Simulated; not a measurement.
# FH3O2Si···H2O: what the fields show

```json
{"atom": "Si", "x (Å)": "-0.0964", "y (Å)": "0.1392", "z (Å)": "-0.0779"}
{"atom": "F", "x (Å)": "-0.1631", "y (Å)": "0.1960", "z (Å)": "1.5341"}
{"atom": "H", "x (Å)": "1.2748", "y (Å)": "0.2836", "z (Å)": "-0.5592"}
{"atom": "O", "x (Å)": "-0.9306", "y (Å)": "1.4100", "z (Å)": "-0.7123"}
{"atom": "H", "x (Å)": "-1.8938", "y (Å)": "1.3807", "z (Å)": "-0.7348"}
{"atom": "O", "x (Å)": "-0.8439", "y (Å)": "-1.2893", "z (Å)": "-0.5062"}
{"atom": "H", "x (Å)": "-1.4435", "y (Å)": "-1.6278", "z (Å)": "0.1703"}
{"atom": "O", "x (Å)": "1.4053", "y (Å)": "-2.0265", "z (Å)": "1.1027"}
{"atom": "H", "x (Å)": "0.7349", "y (Å)": "-2.4712", "z (Å)": "0.5626"}
{"atom": "H", "x (Å)": "0.8882", "y (Å)": "-1.6217", "z (Å)": "1.8355"}
```

Not at a stationary point (largest force 0.9 eV/Å).

Computed with an electronic-structure code, RKS B3LYP-D4/def2-SVP.

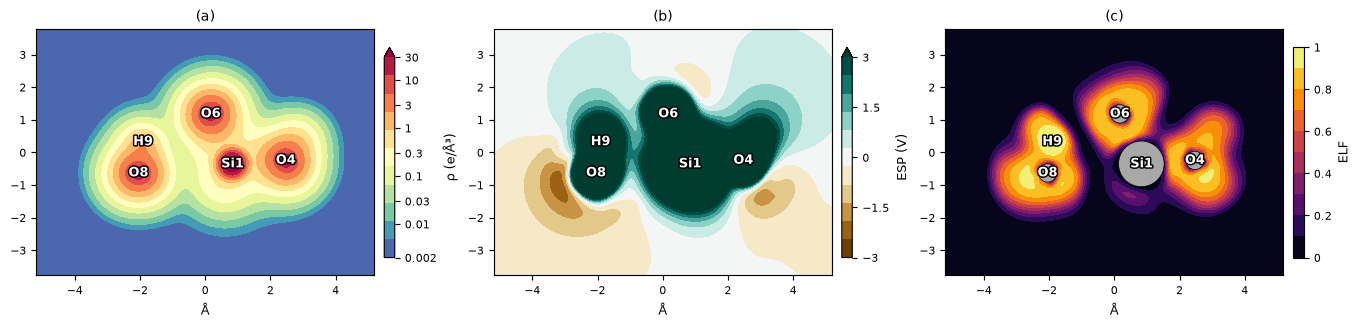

Figure 1. (a) electron density; (b) molecular electrostatic potential; (c) electron localisation function on the plane of atoms O4, Si1 and O6. Grey discs cover the atomic cores in the ELF map.

**Describe what can be read from this map.**

- The plane passes through Si, O and H nuclei.
- Si1···O8 (2.89 Å): the density falls to about 0.09 e/Å³ on the way; the ELF dips to about 0.05 between them.
- Si–O (1.65 Å): the density is about 1.1 e/Å³ at the midpoint; the ELF peaks at about 0.85 between the atoms (a shared but strongly polarised pair).
- O–H (0.97 Å): the density is about 3.7 e/Å³ at the midpoint; the ELF climbs to about 1 towards the hydrogen, as it does in any bond to H (an ordinary covalent bond to hydrogen).
- The ELF also peaks beside O8, O4 and O6, away from the bonds: lone-pair regions.
- Outside the dense part of the complex the potential is most negative (−2.3 V) near O8.

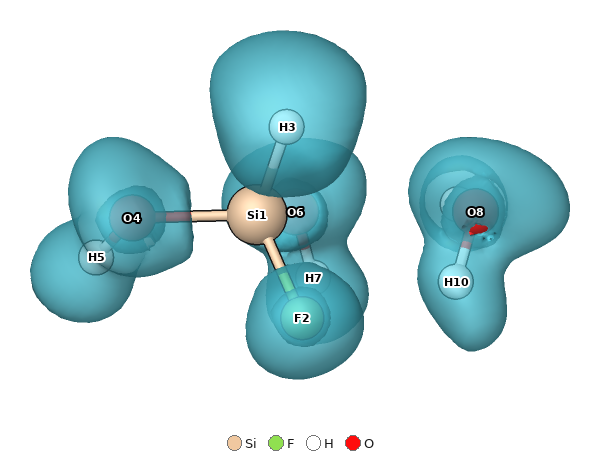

Figure 2. Isosurface of the electron localisation function at 0.75 (cyan), seen from one side. Only the valence region is drawn (cores and ρ < 0.01 e/Å³ removed).

**What do the ELF domains correspond to?**

The ELF exceeds this value in one region around a hydrogen nucleus, one region wrapped around F (its lone pairs, merged into a ring or cap) and three joined regions spread over several atoms (H, O), in which their bonds and any lone pairs are merged. Profiles from the grid: Si–F (1.61 Å): the ELF peaks at about 0.85 in the valence shell of F, 0.6 Å from its nucleus, and is about 0.40 at the midpoint.

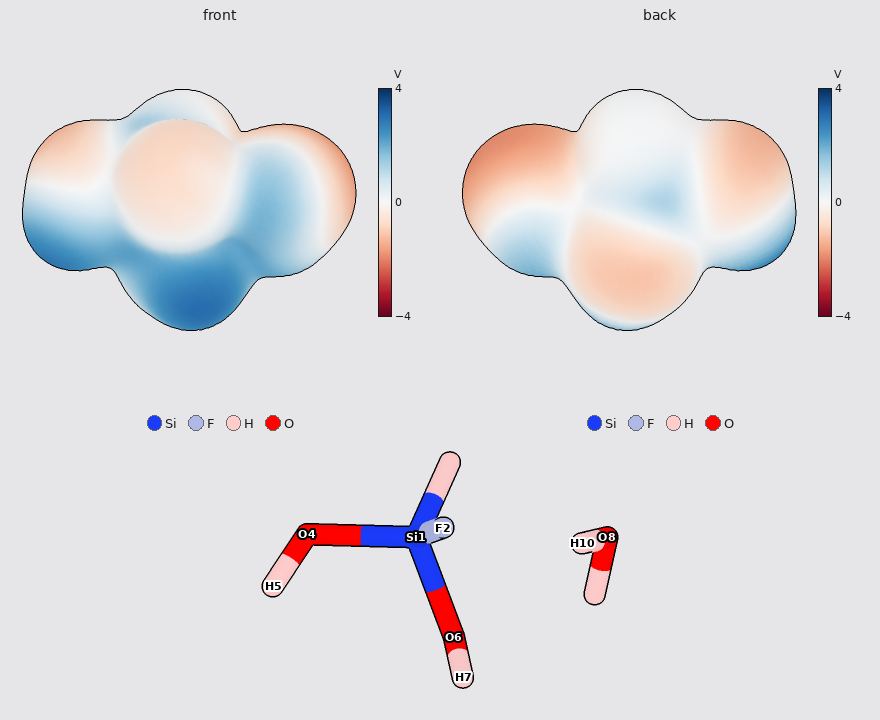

Figure 3. The electrostatic potential painted on the density surface at 0.002 e/bohr³, seen from the front and from behind; the colour scale runs from red (negative) to blue (positive). The bare structure is drawn below in the same view.

**Where is the surface potential most negative and most positive?**

The most negative region (about −1.8 V, or −42 kcal/mol for a unit charge) lies over O8, the most positive (about +3.0 V, or +69 kcal/mol for a unit charge) over H7. O8 is a likely acceptor of a hydrogen bond.

Cost: the B3LYP-D4/def2-SVP relaxation behind this (10 atoms in its input) took 18 s of wall time on 2 threads of Arm Neoverse V1, with a peak memory of 0.2 GiB. The command was `dft run input.yaml --threads 2 --pin off --max-ram 3072MiB --backend cpu --events-out ev --progress --plain --runs-dir out`. The host was shared, and the program was a development build.
